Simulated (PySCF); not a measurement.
## Geometry relaxation, with input and output: SiNH5 (part 1 of 2)

System: SiNH5, SMILES [SiH3]N.
Method: PBE0/def2-TZVP, RKS, dispersion D4 (PySCF 2.14.0).

The atoms were displaced at random from an optimised geometry. Figures and captions count atoms from 1; the log counts them from 0 in places.

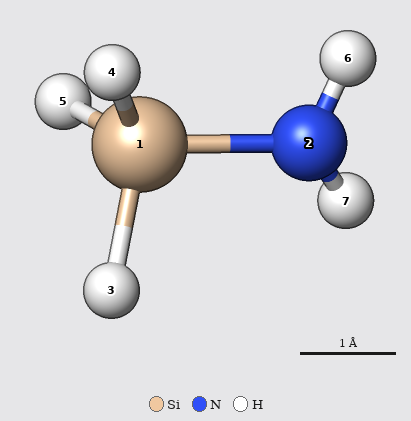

Figure 1. The input geometry (ball-and-stick view, seen at a tilt; atoms are numbered from 1 in the order of the input).

Input (job.py):
```python
from pyscf import gto, dft
from pyscf.geomopt.geometric_solver import kernel as optimise

mol = gto.Mole()
mol.atom = 'input.xyz'
mol.verbose = 3
mol.max_memory = 1860
mol.charge = 0
mol.basis = 'def2-tzvp'
mol.spin = 0
mol.build()

mf = dft.RKS(mol, xc='pbe0')
mf = mf.density_fit(auxbasis='def2-universal-jkfit')
mf.grids.level = 4
mf.disp = 'd4'
mf.conv_tol = 1e-09
mf.max_cycle = 100
converged, mol_eq = optimise(mf, maxsteps=100)
print('converged:', converged)
print(mol_eq.tostring())

mf.reset(mol_eq)
mol = mol_eq
mf.kernel()
e_tot = mf.e_tot
print('E(%s) = %.9f' % ('PBE0', e_tot))
```

File input.xyz:
```
7
H5NSi
Si    -0.476169    -0.276594    -0.448993
N      0.648575     0.363898     0.807909
H      0.024905    -1.764852    -0.630546
H     -1.792677    -0.231381     0.049027
H     -0.370418     0.403889    -1.766081
H      0.386720     1.225391     1.192739
H      1.606263     0.251192     0.695568
```

Launch command:
```bash
OMP_NUM_THREADS=1 python job.py
```

What the program printed:
```
#|     Arguments passed to driver run_optimizer():      |#
customengine              <pyscf.geomopt.geometric_solver.PySCFEngine object>
maxiter                   100
----------------------------------------------------------
Custom engine selected.
Bonds will be generated from interatomic distances less than 1.20 times sum of covalent radii
21 internal coordinates being used (instead of 21 Cartesians)
Internal coordinate system (atoms numbered from 1):
Distance 1-2
Distance 1-3
Distance 1-4
Distance 1-5
Distance 2-6
Distance 2-7
Angle 2-1-3
Angle 2-1-4
Angle 2-1-5
Angle 3-1-4
Angle 3-1-5
Angle 4-1-5
Angle 1-2-6
Angle 1-2-7
Angle 6-2-7
Dihedral 3-1-2-6
Dihedral 3-1-2-7
Dihedral 4-1-2-6
Dihedral 4-1-2-7
Dihedral 5-1-2-6
Dihedral 5-1-2-7
Translation-X 1-7
Translation-Y 1-7
Translation-Z 1-7
Rotation-A 1-7
Rotation-B 1-7
Rotation-C 1-7
<class 'geometric.internal.Distance'> : 6
<class 'geometric.internal.Angle'> : 9
<class 'geometric.internal.Dihedral'> : 6
<class 'geometric.internal.TranslationX'> : 1
<class 'geometric.internal.TranslationY'> : 1
<class 'geometric.internal.TranslationZ'> : 1
<class 'geometric.internal.RotationA'> : 1
<class 'geometric.internal.RotationB'> : 1
<class 'geometric.internal.RotationC'> : 1
> ===== Optimization Info: ====
> Job type: Energy minimization
> Maximum number of optimization cycles: 100
> Initial / maximum trust radius (Angstrom): 0.100 / 0.300
> Convergence Criteria:
> Will converge when all 5 criteria are reached:
>  |Delta-E| < 1.00e-06
>  RMS-Grad  < 3.00e-04
>  Max-Grad  < 4.50e-04
>  RMS-Disp  < 1.20e-03
>  Max-Disp  < 1.80e-03
> === End Optimization Info ===

Geometry optimization cycle 1
Cartesian coordinates (Angstrom)
 Atom        New coordinates             dX        dY        dZ
  Si  -0.476169  -0.276594  -0.448993    0.000000  0.000000  0.000000
   N   0.648575   0.363898   0.807909    0.000000  0.000000  0.000000
   H   0.024905  -1.764852  -0.630546    0.000000  0.000000  0.000000
   H  -1.792677  -0.231381   0.049027    0.000000  0.000000  0.000000
   H  -0.370418   0.403889  -1.766081    0.000000  0.000000  0.000000
   H   0.386720   1.225391   1.192739    0.000000  0.000000  0.000000
   H   1.606263   0.251192   0.695568   -0.000000  0.000000  0.000000

WARN: Mole.unit (angstrom) is changed to Bohr

converged SCF energy = -347.098565456986
--------------- DFRKS_Scanner gradients ---------------
         x                y                z
0 Si    -0.0691740959     0.0202933223    -0.0121840569
1 N     0.0592394452     0.0304223798     0.0290365098
2 H     0.0118068780    -0.0241568135    -0.0001232862
3 H     0.0284162096    -0.0024412400    -0.0103531108
4 H     0.0028555520    -0.0007498903     0.0013231365
5 H     0.0014750720    -0.0253859630    -0.0124424835
6 H    -0.0346193993     0.0020157071     0.0047389794
----------------------------------------------
cycle 1: E = -347.098565457  dE = -347.099  norm(grad) = 0.119599
Step    0 : Gradient = 4.520e-02/7.311e-02 (rms/max) Energy = -347.0985654570
Hessian Eigenvalues: 2.30000e-02 3.38040e-02 5.00000e-02 ... 2.57898e-01 5.15405e-01 5.32100e-01

Geometry optimization cycle 2
Cartesian coordinates (Angstrom)
 Atom        New coordinates             dX        dY        dZ
  Si  -0.417805  -0.304747  -0.435473    0.058364 -0.028153  0.013520
   N   0.620188   0.346278   0.793165   -0.028387 -0.017620 -0.014744
   H  -0.003900  -1.708544  -0.647818   -0.028805  0.056308 -0.017272
   H  -1.806522  -0.233501   0.078263   -0.013845 -0.002120  0.029236
   H  -0.343180   0.386358  -1.753652    0.027238 -0.017531  0.012429
   H   0.363952   1.238328   1.185286   -0.022768  0.012937 -0.007453
   H   1.614492   0.247556   0.680173    0.008229 -0.003636 -0.015395
converged SCF energy = -347.108967520432
--------------- DFRKS_Scanner gradients ---------------
         x                y                z
0 Si    -0.0073531889    -0.0025792265    -0.0065176505
1 N     0.0091867111     0.0036129525     0.0053940137
2 H     0.0004094149     0.0026319683     0.0010834198
3 H     0.0012423007    -0.0003932316     0.0009716541
4 H     0.0018058098    -0.0004272024     0.0011313595
5 H    -0.0035673244    -0.0005697735    -0.0009321435
6 H    -0.0017202159    -0.0022742607    -0.0011339629
----------------------------------------------
cycle 2: E = -347.10896752  dE = -0.0104021  norm(grad) = 0.0163926
Step    1 : Displace = 4.363e-02/6.619e-02 (rms/max) Trust = 1.000e-01 (=) Grad = 6.196e-03/1.125e-02 (rms/max) E (change) = -347.1089675204 (-1.040e-02) Quality = 1.068
Hessian Eigenvalues: 2.29984e-02 3.37570e-02 5.00000e-02 ... 2.46919e-01 5.18040e-01 5.31489e-01

Geometry optimization cycle 3
Cartesian coordinates (Angstrom)
 Atom        New coordinates             dX        dY        dZ
  Si  -0.406809  -0.306744  -0.430652    0.010996 -0.001997  0.004820
   N   0.615279   0.346869   0.792177   -0.004909  0.000591 -0.000988
   H  -0.010383  -1.721460  -0.656647   -0.006483 -0.012916 -0.008829
   H  -1.804360  -0.229863   0.070141    0.002162  0.003637 -0.008122
   H  -0.354542   0.383772  -1.754337   -0.011362 -0.002586 -0.000685
   H   0.373870   1.240800   1.191179    0.009918  0.002473  0.005893
   H   1.613895   0.258263   0.688351   -0.000597  0.010707  0.008178
converged SCF energy = -347.10929589216
--------------- DFRKS_Scanner gradients ---------------
         x                y                z
0 Si    -0.0002404779     0.0001972572    -0.0007141850
1 N     0.0007700887     0.0002496909     0.0009924917
2 H     0.0001168433    -0.0002102833    -0.0000999745
3 H    -0.0001407893     0.0000312595     0.0006278563
4 H     0.0005035368     0.0000356765     0.0001232690
5 H    -0.0010338397     0.0003473136    -0.0002467647
6 H     0.0000280743    -0.0006484187    -0.0006857231
----------------------------------------------
cycle 3: E = -347.109295892  dE = -0.000328372  norm(grad) = 0.00226758
Step    2 : Displace = 1.196e-02/1.698e-02 (rms/max) Trust = 1.414e-01 (+) Grad = 8.571e-04/1.281e-03 (rms/max) E (change) = -347.1092958922 (-3.284e-04) Quality = 1.143
Hessian Eigenvalues: 2.29983e-02 3.41318e-02 4.99998e-02 ... 2.58251e-01 5.17805e-01 5.32980e-01

Geometry optimization cycle 4
Cartesian coordinates (Angstrom)
 Atom        New coordinates             dX        dY        dZ
  Si  -0.406165  -0.306189  -0.430754    0.000644  0.000555 -0.000101
   N   0.615898   0.347880   0.790823    0.000619  0.001011 -0.001354
   H  -0.011011  -1.720203  -0.655607   -0.000629  0.001257  0.001040
   H  -1.805853  -0.231129   0.063086   -0.001494 -0.001266 -0.007055
   H  -0.362214   0.380622  -1.757210   -0.007672 -0.003150 -0.002873
   H   0.380587   1.240008   1.196503    0.006718 -0.000792  0.005324
   H   1.615398   0.260429   0.693646    0.001503  0.002166  0.005296
converged SCF energy = -347.109320194071
--------------- DFRKS_Scanner gradients ---------------
         x                y                z
0 Si     0.0002487268    -0.0000770954    -0.0001043359
1 N    -0.0001625128    -0.0002756305     0.0005127265
2 H    -0.0001450951     0.0001332750    -0.0000872899
3 H    -0.0001510116    -0.0000222331     0.0000889361
4 H     0.0000429268    -0.0000444642    -0.0000842632
5 H    -0.0000207958     0.0001540432    -0.0001455891
6 H     0.0001910809     0.0001344587    -0.0001832633
----------------------------------------------
cycle 4: E = -347.109320194  dE = -2.43019e-05  norm(grad) = 0.000816127
Step    3 : Displace = 5.937e-03/8.828e-03 (rms/max) Trust = 2.000e-01 (+) Grad = 3.085e-04/6.044e-04 (rms/max) E (change) = -347.1093201941 (-2.430e-05) Quality = 1.110
Hessian Eigenvalues: 2.29640e-02 2.99314e-02 4.99973e-02 ... 2.63000e-01 5.17002e-01 5.31727e-01

Geometry optimization cycle 5
Cartesian coordinates (Angstrom)
 Atom        New coordinates             dX        dY        dZ
  Si  -0.406591  -0.305689  -0.431363   -0.000426  0.000500 -0.000609
   N   0.615885   0.348888   0.788916   -0.000012  0.001008 -0.001907
   H  -0.009428  -1.720043  -0.654077    0.001583  0.000160  0.001530
   H  -1.806043  -0.230963   0.061803   -0.000189  0.000166 -0.001282
   H  -0.364557   0.380454  -1.758092   -0.002343 -0.000168 -0.000881
   H   0.381738   1.239462   1.198370    0.001150 -0.000546  0.001867
   H   1.615326   0.259092   0.695215   -0.000072 -0.001337  0.001569
converged SCF energy = -347.10932406956
--------------- DFRKS_Scanner gradients ---------------
         x                y                z
0 Si     0.0000616106     0.0001281751    -0.0000223236
1 N    -0.0001915679    -0.0003980663     0.0002839675
2 H    -0.0000423584    -0.0000401227    -0.0000202681
3 H    -0.0000142938    -0.0000062886    -0.0000298625
4 H    -0.0000205773    -0.0000252226    -0.0000354900
5 H     0.0000957802     0.0001198545    -0.0000919732
6 H     0.0001145674     0.0002238599    -0.0000871812
----------------------------------------------
cycle 5: E = -347.10932407  dE = -3.87549e-06  norm(grad) = 0.00063767
Step    4 : Displace = 1.987e-03/2.534e-03 (rms/max) Trust = 2.828e-01 (+) Grad = 2.410e-04/5.252e-04 (rms/max) E (change) = -347.1093240696 (-3.875e-06) Quality = 1.550
Hessian Eigenvalues: 1.01202e-02 2.35403e-02 4.99946e-02 ... 2.60656e-01 5.16294e-01 5.28537e-01

Geometry optimization cycle 6
Cartesian coordinates (Angstrom)
 Atom        New coordinates             dX        dY        dZ
  Si  -0.407221  -0.305063  -0.432525   -0.000631  0.000626 -0.001162
   N   0.615938   0.351514   0.785125    0.000053  0.002627 -0.003791
   H  -0.006874  -1.719104  -0.652181    0.002554  0.000940  0.001896
   H  -1.806148  -0.230942   0.061013   -0.000106  0.000022 -0.000790
   H  -0.367977   0.379870  -1.759809   -0.003420 -0.000584 -0.001718
   H   0.382773   1.238923   1.201365    0.001035 -0.000539  0.002995
   H   1.615092   0.255479   0.698509   -0.000234 -0.003613  0.003294
converged SCF energy = -347.109328356522
--------------- DFRKS_Scanner gradients ---------------
         x                y                z
0 Si    -0.0001374361     0.0001036681    -0.0000307500
1 N    -0.0000881189    -0.0003449760     0.0000368222
2 H     0.0000429861    -0.0000603639     0.0000828830
3 H     0.0001220142     0.0000271499    -0.0001114797
4 H    -0.0000579170     0.0000128396     0.0000250982
5 H     0.0001281261     0.0000599105     0.0000008742
6 H    -0.0000069153     0.0002036690    -0.0000066535
----------------------------------------------
cycle 6: E = -347.109328357  dE = -4.28696e-06  norm(grad) = 0.000514638
Step    5 : Displace = 3.465e-03/4.830e-03 (rms/max) Trust = 3.000e-01 (+) Grad = 1.945e-04/3.580e-04 (rms/max) E (change) = -347.1093283565 (-4.287e-06) Quality = 1.318
Hessian Eigenvalues: 6.10263e-03 2.38807e-02 4.99940e-02 ... 2.60114e-01 5.16151e-01 5.30959e-01

Geometry optimization cycle 7
Cartesian coordinates (Angstrom)
 Atom        New coordinates             dX        dY        dZ
  Si  -0.407420  -0.304752  -0.433043   -0.000199  0.000311 -0.000518
   N   0.616032   0.353586   0.782898    0.000094  0.002072 -0.002227
   H  -0.005837  -1.718531  -0.652161    0.001037  0.000572  0.000019
   H  -1.806189  -0.231297   0.061532   -0.000040 -0.000355  0.000519
   H  -0.369475   0.379300  -1.760805   -0.001498 -0.000570 -0.000996
   H   0.382883   1.239161   1.202620    0.000110  0.000238  0.001255
   H   1.614964   0.252776   0.701113   -0.000127 -0.002702  0.002604
converged SCF energy = -347.109330015742
```

Timing: the PySCF run behind this (7 atoms in its input) took 57 s of wall time on one thread of AMD EPYC 9B14 (Zen 4). The host was shared with other jobs, which can slow a run.
